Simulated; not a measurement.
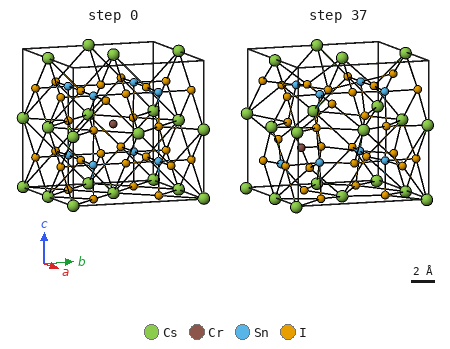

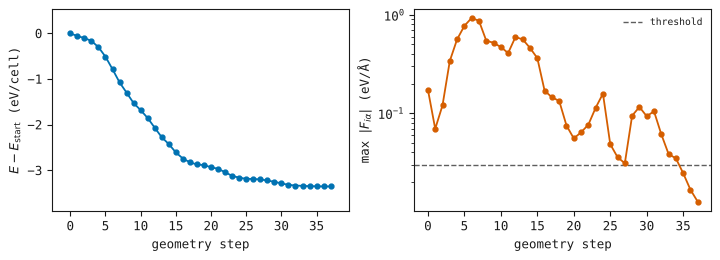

First and last geometry of a relaxation of a defect cell of composition Cs$_{7}$CrSn$_{8}$I$_{24}$, with the history of the run. The picture is a ball-and-stick view of the cell of the calculation (origin shifted), seen slightly off an axis.

Level of theory: DFT, PBEsol, PAW, plane waves. Settings: plane-wave cutoff 420 eV; k-point mesh 1 × 1 × 1; mesh shifted by (0.25, 0.25, 0.25); collinear spin; atoms relaxed in a fixed cell; force threshold 0.03 eV/Å; at most 80 steps.

**What do the curves and the structures tell?**

It converged. After 37 geometry steps the energy has fallen by 3.355 eV per cell of the calculation. The largest force component goes from 0.17 to 0.013 eV/Å. The largest move is that of the Cr atom, 4.10 Å along [−1 −1 −1]. By element the largest moves are Cr 4.10 Å, Sn 1.46 Å, I 1.15 Å, Cs 0.48 Å. The cell stays as it was. Some distances before and after: Cr–Sn 5.262 → 2.672 Å, Cr–I 4.330 → 2.549 Å, Cr–I 4.296 → 2.537 Å, Cs–I 4.374 → 5.580 Å. New bonds form, among them: Cr–I (4.30 → 2.54 Å), Cr–I (4.32 → 2.55 Å), Cr–I (4.33 → 2.55 Å). Bonds break, among them: I–Sn (3.05 → 3.98 Å), I–Sn (3.06 → 4.04 Å). Among the angles between lasting bonds that change: Sn–I–Sn 178.6° → 123.9°, Sn–I–Sn 178.9° → 126.9°, Sn–I–Sn 178.8° → 127.5°. The run may lie on a higher electronic state than the lowest, so the end point isn't shown to be the ground-state structure. The run took 2.6 min on 1 × NVIDIA GB200 with 8 threads of Arm Neoverse-V2, peak memory 2.9 GiB.
